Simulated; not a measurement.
## Si24H11O: molecular dynamics (part 1 of 2)

- system: Si24H11O (slab, 36 atoms in the cell)
- method: DFT PBE, scalar-relativistic, plane waves, PAW, PAW set soft_1, spin-polarised

The input holds or restrains some coordinates. It belongs to a series of runs on one base structure; here: dynamics from the start.

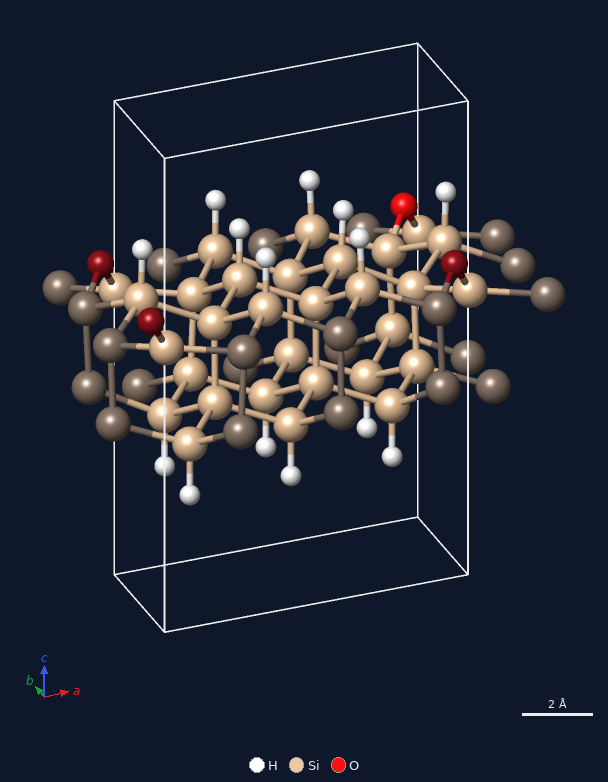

**Figure 1.** The structure as given in the input (ball-and-stick view of the cell of the calculation, with the vacuum cut short, seen slightly off an axis; neighbours outside the cell are drawn fainter). An atom can appear more than once, as a periodic image.

Input file:
```yaml
crystal:
  lattice:
    - [11.518769, 0.0, 0.0]
    - [3.83959, 6.650365, 0.0]
    - [0.0, 0.0, 19.868765]
  atoms:
    - { symbol: H, position: [0.1111111, 0.1666667, 0.0503303] }
    - { symbol: H, position: [0.4444444, 0.1666667, 0.0503303] }
    - { symbol: H, position: [0.7777778, 0.1666667, 0.0503303] }
    - { symbol: H, position: [0.1111111, 0.6666667, 0.0503303] }
    - { symbol: H, position: [0.4444444, 0.6666667, 0.0503303] }
    - { symbol: H, position: [0.7777778, 0.6666667, 0.0503303] }
    - { symbol: Si, position: [0.1111111, 0.1666667, 0.1258256] }
    - { symbol: Si, position: [0.4444444, 0.1666667, 0.1258256] }
    - { symbol: Si, position: [0.7777778, 0.1666667, 0.1258256] }
    - { symbol: Si, position: [0.1111111, 0.6666667, 0.1258256] }
    - { symbol: Si, position: [0.4444444, 0.6666667, 0.1258256] }
    - { symbol: Si, position: [0.7777778, 0.6666667, 0.1258256] }
    - { symbol: Si, position: [-0.11301636, 0.33662331, 0.16042525] }
    - { symbol: Si, position: [0.22189902, 0.33351812, 0.16369177] }
    - { symbol: Si, position: [0.55517914, 0.33291432, 0.16449776] }
    - { symbol: Si, position: [-0.10957445, 0.83535928, 0.17150717] }
    - { symbol: Si, position: [0.22371798, 0.8317617, 0.16300482] }
    - { symbol: Si, position: [0.55548764, 0.83165304, 0.16304149] }
    - { symbol: Si, position: [-0.12163168, 0.33952868, 0.27681731] }
    - { symbol: Si, position: [0.21942188, 0.32989507, 0.28200084] }
    - { symbol: Si, position: [0.55210604, 0.3215522, 0.28320317] }
    - { symbol: Si, position: [-0.12672445, 0.80560939, 0.29239727] }
    - { symbol: Si, position: [0.23350781, 0.82280575, 0.28087685] }
    - { symbol: Si, position: [0.55020767, 0.82108544, 0.2809673] }
    - { symbol: Si, position: [0.00672544, 0.00166644, 0.29149924], spin: 0.05 }
    - { symbol: Si, position: [0.33307432, -0.00127089, 0.32171894] }
    - { symbol: Si, position: [0.65082634, -0.00889832, 0.32453826] }
    - { symbol: Si, position: [0.00054353, 0.47214086, 0.32322885] }
    - { symbol: Si, position: [0.33003272, 0.49503952, 0.32229017] }
    - { symbol: Si, position: [0.66203725, 0.48941675, 0.32129927] }
    - { symbol: H, position: [0.33352028, -0.00453864, 0.39732974] }
    - { symbol: H, position: [0.64323728, -0.00375884, 0.40002995] }
    - { symbol: H, position: [0.00235856, 0.45430827, 0.39853685] }
    - { symbol: H, position: [0.32936343, 0.49879954, 0.39786224] }
    - { symbol: H, position: [0.67039526, 0.48934374, 0.39671992] }
    - { symbol: O, position: [-0.06023454, 0.90918466, 0.34427554] }
magnetization:
  spin_polarized: true
basis:
  ecutwfc: 420.0
kpoints:
  mp_grid: { grid: [1, 2, 1] }
hamiltonian:
  xc: pbe
  pseudopotentials: { kind: paw, paw: { folder: soft_1 } }
scf:
  occupations: { method: fermi_dirac, width: 0.02 }
  lower_state_search: "off"
md:
  timestep: 0.75
  n_steps: 90
  ensemble: nve
  temperature: 600.0
  initial_velocities: maxwell_boltzmann
  seed: 969633
  constraints: [{ sites: [0, 1, 2, 3, 4, 5, 6, 7, 8, 9, 10, 11] }]
```

Launch command:
```bash
dft run input.yaml --threads 2 --pin off --max-ram 5120MiB --backend cpu --events-out ev --progress --plain --runs-dir out
```

The program's output:
```
Warning: md: disabling space-group detection — thermal motion breaks the input geometry's symmetry, so no spatial operation reduces the k-mesh or symmetrises the density; time reversal is kept, so that k and −k are solved as one point where they differ and the mesh holds both, and exact exchange and, on two spinor components, a DFT+U term hold to it where the run has them: on two components no moment then forms, and a state that bears one, which a typed moment (crystal.atoms[].spin; refused beside efield: under a hybrid functional) reaches, can lie lower, under hf by electronvolts; crystal.symmetry.detect: false (a key that needs symmetry detection or time reversal refuses this as the deck is read) with time_reversal: false beside it drops time reversal too
Engine: dft, aarch64-unknown-linux-gnu
Pseudopotentials: kind: paw
Pseudopotential: H, paw, valence charge 1, recommended cutoff 420 eV (normal), [file]
Pseudopotential: Si, paw, valence charge 4, recommended cutoff 420 eV (normal), [file]
Pseudopotential: O, paw, valence charge 6, recommended cutoff 420 eV (normal), [file]
Functional definition: PBE
  parameter kappa = 0.804
  parameter beta = 0.06672455060314922
  exchange = pbe_x(kappa = kappa, mu = beta*pi^2/3)
  correlation = pbe_c(beta = beta)
Crystal: 36 atoms, lattice volume = 1522.027 Å³
Basis set: ecut = 420 eV, 29699 PW (Γ), exchange–correlation on 160×108×270 points (8 copies of the dense FFT grid, shifted against one another)
Bands: 93, of which v1, the nominal top of the filled ones, is band 57 counted from 1 (56 counted from 0)
Symmetry: 1 space group operations
k-points: 2
Non-local potential: H, projectors of the file, l = 0: 2, l = 1: 1
Non-local potential: Si, projectors of the file, l = 0: 2, l = 1: 2, l = 2: 1
Non-local potential: O, projectors of the file, l = 0: 2, l = 1: 2, l = 2: 1
PAW form: soft (Blöchl's): semilocal exchange-correlation on the pseudo side does not see the compensation charge
PAW one-centre angular grid: H, 110 points (default); XC on 64 Gauss nodes
PAW one-centre angular grid: Si, 110 points (default); XC on 64 Gauss nodes
PAW one-centre angular grid: O, 110 points (default); XC on 64 Gauss nodes
Initial density: superposition of atomic densities (neutral atoms: chi_scale 0, normalization atom)
Starting moments: Σ|m| = 0.05 μB on 1 of 36 sites
Initial wavefunctions: pseudopotential atomic-orbital guess
Functional: x = pbe(κ = 0.804, μ = 0.2195149727645171), c = pbe(β = 0.06672455060314922)
SCF iter   1: F=—  HF=-16005.207775 eV  |F-HF|=—  |Δ(HF+E_count)|=         —  Δρ=2.08e-2 (↑2.08e-2 ↓2.08e-2)  dr2=2.45e1  dr2_m=1.63e-4  M=0.003 μB ∫|m|=0.015 μB  β_m=0.30  ethr=3.10e-3  ⟨swp⟩=9.0  Hψ=2310  notcnv=0  defer=66
preconditioner: auto → Resta (q_TF=auto, 1.769 Å⁻¹)  ε∞=2.3  [insulator: Δε(μ)=0.207 eV  Ē_g=8.955 eV  σ=0.020 eV  W_gap=0.99  n_scr=136 (ndim 8)  ℏωp=10.0 eV  f_vac=0.525  D(μ)=0.41/eV (n_scr^D=0)  ε∞_Penn≈2.3  vacuum switching on, ρ_ref=5.8e-3 e/Å³]
spin=Collinear: Resta preconditioning applied to the charge; magnetization (m = ρ↑ − ρ↓) channel mixes plain (no charge-response kernel on spin).
SCF iter   2: F=—  HF=-16000.847251 eV  |F-HF|=—  |Δ(HF+E_count)|=    4.36e0  Δρ=1.30e-2 (↑1.30e-2 ↓1.30e-2)  dr2=9.63e0  dr2_m=9.57e-5  M=0.000 μB ∫|m|=0.013 μB  β_m=0.30  ethr=3.10e-3  ⟨swp⟩=3.0  Hψ=700  notcnv=0  defer=116
SCF iter   3: F=—  HF=-15998.287380 eV  |F-HF|=—  |Δ(HF+E_count)|=    2.56e0  Δρ=4.70e-3 (↑4.70e-3 ↓4.70e-3)  dr2=1.33e0  dr2_m=5.11e-5  M=0.000 μB ∫|m|=0.010 μB  β_m=0.30  ethr=3.10e-3  ⟨swp⟩=3.0  Hψ=582  notcnv=0  defer=112
SCF iter   4: F=—  HF=-15997.999497 eV  |F-HF|=—  |Δ(HF+E_count)|=   2.88e-1  Δρ=1.05e-3 (↑1.05e-3 ↓1.05e-3)  dr2=6.84e-2  dr2_m=2.81e-5  M=0.000 μB ∫|m|=0.008 μB  β_m=0.30  ethr=1.17e-3  ⟨swp⟩=3.5  Hψ=592  notcnv=0  defer=112
SCF iter   5: F=—  HF=-15998.013930 eV  |F-HF|=—  |Δ(HF+E_count)|=   1.44e-2  Δρ=6.89e-4 (↑6.86e-4 ↓6.89e-4)  dr2=2.28e-2  dr2_m=1.61e-5  M=0.000 μB ∫|m|=0.007 μB  β_m=0.30  ethr=6.05e-5  ⟨swp⟩=3.0  Hψ=611  notcnv=0  defer=112
SCF iter   6: F=—  HF=-15998.023854 eV  |F-HF|=—  |Δ(HF+E_count)|=   9.92e-3  Δρ=2.75e-4 (↑2.75e-4 ↓2.70e-4)  dr2=4.23e-3  dr2_m=9.42e-6  M=0.000 μB ∫|m|=0.005 μB  β_m=0.30  ethr=2.01e-5  ⟨swp⟩=3.0  Hψ=532  notcnv=0  defer=112
SCF iter   7: F=—  HF=-15998.025180 eV  |F-HF|=—  |Δ(HF+E_count)|=   1.33e-3  Δρ=1.12e-4 (↑1.12e-4 ↓1.11e-4)  dr2=7.92e-4  dr2_m=5.51e-6  M=0.000 μB ∫|m|=0.004 μB  β_m=0.30  ethr=3.74e-6  ⟨swp⟩=2.0  Hψ=486  notcnv=0  defer=112
Mixer restart at iter 7: flushing history
spin-set hold released at iteration 7 (site moments contracting): the magnetisation degrees of freedom join the quasi-Newton model from the next iteration; the mixer history was flushed
SCF iter   8: F=—  HF=-15998.025315 eV  |F-HF|=—  |Δ(HF+E_count)|=   1.36e-4  Δρ=7.26e-5 (↑7.26e-5 ↓7.14e-5)  dr2=2.72e-4  dr2_m=3.26e-6  M=0.000 μB ∫|m|=0.003 μB  β_m=0.46  ethr=7.01e-7  ⟨swp⟩=2.0  Hψ=399  notcnv=0  defer=112
SCF iter   9: F=—  HF=-15998.025545 eV  |F-HF|=—  |Δ(HF+E_count)|=   2.29e-4  Δρ=3.75e-5 (↑3.65e-5 ↓3.75e-5)  dr2=9.36e-5  dr2_m=8.60e-7  M=0.000 μB ∫|m|=0.002 μB  β_m=0.48  ethr=2.41e-7  ⟨swp⟩=2.5  Hψ=518  notcnv=0  defer=112
SCF iter  10: F=—  HF=-15998.026161 eV  |F-HF|=—  |Δ(HF+E_count)|=   6.17e-4  Δρ=9.89e-6 (↑9.19e-6 ↓9.89e-6)  dr2=9.12e-6  dr2_m=1.33e-7  M=0.000 μB ∫|m|=0.001 μB  β_m=0.54  ethr=8.29e-8  ⟨swp⟩=2.0  Hψ=471  notcnv=0  defer=112
SCF iter  11: F=—  HF=-15998.026170 eV  |F-HF|=—  |Δ(HF+E_count)|=   8.11e-6  Δρ=4.18e-6 (↑4.18e-6 ↓3.38e-6)  dr2=1.88e-6  dr2_m=2.95e-8  M=0.000 μB ∫|m|=0.000 μB  β_m=0.55  ethr=8.07e-9  ⟨swp⟩=2.2  Hψ=464  notcnv=0  defer=112
iter 12 did not close the SCF: its close was put off for a magnetic moment that had not settled (scf_convergence_deferred on its scf_iter line)
SCF iter  12: F=-15998.026170 eV  HF=-15998.026170 eV  |F-HF|=3.57e-8  |Δ(HF+E_count)|=   8.32e-7  Δρ=1.39e-6 (↑1.10e-6 ↓1.39e-6)  dr2=9.19e-8  dr2_m=6.47e-9  M=0.000 μB ∫|m|=0.000 μB  β_m=0.60  ethr=8.85e-11  ⟨swp⟩=3.5  Hψ=1294  notcnv=0
iter 13 did not close the SCF: its close was put off for a magnetic moment that had not settled (scf_convergence_deferred on its scf_iter line)
SCF iter  13: F=-15998.026170 eV  HF=-15998.026170 eV  |F-HF|=6.20e-9  |Δ(HF+E_count)|=   7.34e-8  Δρ=4.70e-7 (↑4.70e-7 ↓4.51e-7)  dr2=9.80e-9  dr2_m=1.47e-9  M=0.000 μB ∫|m|=0.000 μB  β_m=0.66  ethr=8.13e-11  ⟨swp⟩=3.0  Hψ=1103  notcnv=0
iter 14 did not close the SCF: its close was put off for a magnetic moment that had not settled (scf_convergence_deferred on its scf_iter line)
SCF iter  14: F=-15998.026171 eV  HF=-15998.026171 eV  |F-HF|=2.18e-10  |Δ(HF+E_count)|=   1.08e-8  Δρ=1.89e-7 (↑1.89e-7 ↓1.59e-7)  dr2=1.75e-9  dr2_m=2.83e-10  M=0.000 μB ∫|m|=0.000 μB  β_m=0.67  ethr=8.67e-12  ⟨swp⟩=2.0  Hψ=893  notcnv=0
SCF iter  15: F=-15998.026171 eV  HF=-15998.026171 eV  |F-HF|=7.28e-11  |Δ(HF+E_count)|=   1.43e-9  Δρ=8.17e-8 (↑6.51e-8 ↓8.17e-8)  dr2=2.19e-10  dr2_m=6.15e-11  M=0.000 μB ∫|m|=0.000 μB  ethr=1.55e-12  ⟨swp⟩=1.0  Hψ=873  notcnv=0
WARN: the starting moments were not kept: the SCF closed with an absolute magnetisation of 2.8e-5 μB, where they sum to 0.05 μB in size (1 site). That is at most 0.1 of that sum. Measured as dr2_m measures the in/out step, that magnetisation stands 2.3e-11 eV from none, at or under the dr2_threshold of 1.0e-7 eV: it is no larger than a step whose dr2_m would equal this threshold. The system may hold no moment; this SCF shows only that its start led to no more than that. To try another start: raise the starting moments (crystal.atoms[].spin, magnetization.per_species, magnetization.initial_magnetization, or on a non-collinear deck that types none of these the spinor_matrix: blocks that start its atoms; where the total moment is fixed, keep their sum and leave initial_magnetization as it is; typed ones take the place of any that the run laid by itself, positive ones on a crystal's lanthanoids without a Hubbard term where scf.initial_density.shell_occupations: [] is typed) or, if the notice of its spin-set hold's release reads "site moments contracting" or "site moments show no strong build", lengthen the hold (scf.mixing.spin_hold: { on: { confirm: 4 } }). Each may lead to a state that holds a moment. A second SCF, from the converged charge density, with the starting moments and any scf.initial_density.shell_occupations laid on it anew, would have followed, and was not run: the deck does not ask for one (magnetization.retry_lost_moments is false, the default). To let it run, set magnetization.retry_lost_moments: true and run the deck again, where that key's refused combinations let it; where memory then withholds it, that run's warning says so.
SCF 1 converged in 15 iterations: F = -15998.026171 eV  dr2 = 2.19e-10
  greatest PAW one-centre occupation: 0.872 electrons in one spin orbital (limit 2), on the O atom at site 35 (counted from 0), in its partial waves of l = 0
md step     0: t =     0.00 fs  T =   600.0 K  F+E_penalty+E_count = -15998.02617050 eV  E_kin = 1.861344 eV  conserved = -15996.16482652 eV  (15 SCF iters)
Initial density: handed on by an earlier stage of this run
Starting moments: Σ|m| = 0.05 μB on 1 of 36 sites; this step starts from the density that it was given
Initial wavefunctions: those handed on with the density
iter 1 solved again at ethr=8.29e-6 eV; its pass at ethr=3.10e-3 eV (dr2=9.36e-3 eV) is discarded
SCF iter   1: F=—  HF=-15998.017087 eV  |F-HF|=—  |Δ(HF+E_count)|=         —  Δρ=5.03e-4 (↑5.03e-4 ↓5.03e-4)  dr2=1.12e-2  dr2_m=1.84e-9  M=-0.000 μB ∫|m|=0.000 μB  β_m=0.30  ethr=8.29e-6  ⟨swp⟩=7.5  Hψ=2032  notcnv=0  defer=12
preconditioner: auto → Resta (q_TF=auto, 1.769 Å⁻¹)  ε∞=2.4  [insulator: Δε(μ)=0.311 eV  Ē_g=8.488 eV  σ=0.020 eV  W_gap=1.00  n_scr=136 (ndim 8)  ℏωp=10.0 eV  f_vac=0.561  D(μ)=0.04/eV (n_scr^D=0)  ε∞_Penn≈2.4  vacuum switching on, ρ_ref=5.2e-3 e/Å³]
[...]
spin=Collinear: Resta preconditioning applied to the charge; magnetization (m = ρ↑ − ρ↓) channel mixes plain (no charge-response kernel on spin).
the starting moments were not kept: the SCF closed with an absolute magnetisation of 2.2e-6 μB, where they sum to 0.05 μB in size (1 site). That is at most 0.1 of that sum. Measured as dr2_m measures the in/out step, that magnetisation stands 2.2e-13 eV from none, at or under the dr2_threshold of 1.0e-7 eV: it is no larger than a step whose dr2_m would equal this threshold.
md step     1: t =     0.75 fs  T =   596.4 K  F+E_penalty+E_count = -15998.01487671 eV  E_kin = 1.850291 eV  conserved = -15996.16458569 eV  (7 SCF iters)
[... from here on the SCF iterations and repeated set-up lines of each step are left out, up to the last step ...]
md step     2: t =     1.50 fs  T =   585.7 K  F+E_penalty+E_count = -15997.98120418 eV  E_kin = 1.817057 eV  conserved = -15996.16414675 eV  (7 SCF iters)
md step     3: t =     2.25 fs  T =   570.0 K  F+E_penalty+E_count = -15997.93178244 eV  E_kin = 1.768126 eV  conserved = -15996.16365657 eV  (7 SCF iters)
md step     4: t =     3.00 fs  T =   551.5 K  F+E_penalty+E_count = -15997.87416624 eV  E_kin = 1.710908 eV  conserved = -15996.16325820 eV  (7 SCF iters)
md step     5: t =     3.75 fs  T =   532.4 K  F+E_penalty+E_count = -15997.81458805 eV  E_kin = 1.651541 eV  conserved = -15996.16304663 eV  (7 SCF iters)
md step     6: t =     4.50 fs  T =   513.6 K  F+E_penalty+E_count = -15997.75645497 eV  E_kin = 1.593414 eV  conserved = -15996.16304080 eV  (7 SCF iters)
md step     7: t =     5.25 fs  T =   495.4 K  F+E_penalty+E_count = -15997.70000480 eV  E_kin = 1.536815 eV  conserved = -15996.16319026 eV  (7 SCF iters)
md step     8: t =     6.00 fs  T =   477.0 K  F+E_penalty+E_count = -15997.64302715 eV  E_kin = 1.479614 eV  conserved = -15996.16341289 eV  (7 SCF iters)
md step     9: t =     6.75 fs  T =   457.2 K  F+E_penalty+E_count = -15997.58211270 eV  E_kin = 1.418479 eV  conserved = -15996.16363321 eV  (7 SCF iters)
md step    10: t =     7.50 fs  T =   435.2 K  F+E_penalty+E_count = -15997.51387194 eV  E_kin = 1.350077 eV  conserved = -15996.16379470 eV  (7 SCF iters)
md step    11: t =     8.25 fs  T =   410.1 K  F+E_penalty+E_count = -15997.43591981 eV  E_kin = 1.272075 eV  conserved = -15996.16384501 eV  (7 SCF iters)
md step    12: t =     9.00 fs  T =   381.7 K  F+E_penalty+E_count = -15997.34776179 eV  E_kin = 1.184037 eV  conserved = -15996.16372517 eV  (7 SCF iters)
md step    13: t =     9.75 fs  T =   350.8 K  F+E_penalty+E_count = -15997.25168001 eV  E_kin = 1.088287 eV  conserved = -15996.16339311 eV  (7 SCF iters)
md step    14: t =    10.50 fs  T =   319.2 K  F+E_penalty+E_count = -15997.15326104 eV  E_kin = 0.990380 eV  conserved = -15996.16288148 eV  (7 SCF iters)
md step    15: t =    11.25 fs  T =   289.6 K  F+E_penalty+E_count = -15997.06072361 eV  E_kin = 0.898375 eV  conserved = -15996.16234859 eV  (6 SCF iters)
md step    16: t =    12.00 fs  T =   264.5 K  F+E_penalty+E_count = -15996.98242688 eV  E_kin = 0.820394 eV  conserved = -15996.16203318 eV  (6 SCF iters)
md step    17: t =    12.75 fs  T =   245.4 K  F+E_penalty+E_count = -15996.92326980 eV  E_kin = 0.761166 eV  conserved = -15996.16210407 eV  (6 SCF iters)
md step    18: t =    13.50 fs  T =   232.0 K  F+E_penalty+E_count = -15996.88219784 eV  E_kin = 0.719675 eV  conserved = -15996.16252309 eV  (6 SCF iters)
md step    19: t =    14.25 fs  T =   222.3 K  F+E_penalty+E_count = -15996.85280202 eV  E_kin = 0.689743 eV  conserved = -15996.16305944 eV  (7 SCF iters)
md step    20: t =    15.00 fs  T =   213.8 K  F+E_penalty+E_count = -15996.82675346 eV  E_kin = 0.663302 eV  conserved = -15996.16345154 eV  (7 SCF iters)
md step    21: t =    15.75 fs  T =   204.4 K  F+E_penalty+E_count = -15996.79779583 eV  E_kin = 0.634245 eV  conserved = -15996.16355088 eV  (7 SCF iters)
md step    22: t =    16.50 fs  T =   193.7 K  F+E_penalty+E_count = -15996.76413309 eV  E_kin = 0.600777 eV  conserved = -15996.16335598 eV  (7 SCF iters)
md step    23: t =    17.25 fs  T =   182.3 K  F+E_penalty+E_count = -15996.72855709 eV  E_kin = 0.565584 eV  conserved = -15996.16297301 eV  (7 SCF iters)
```

Timing: a run of the PBE dynamics calculation behind this (36 atoms in its input) took 26 min on 2 threads of Arm Neoverse V1, with a peak memory of 2.2 GiB. The host was shared with other jobs. The program was a development build.
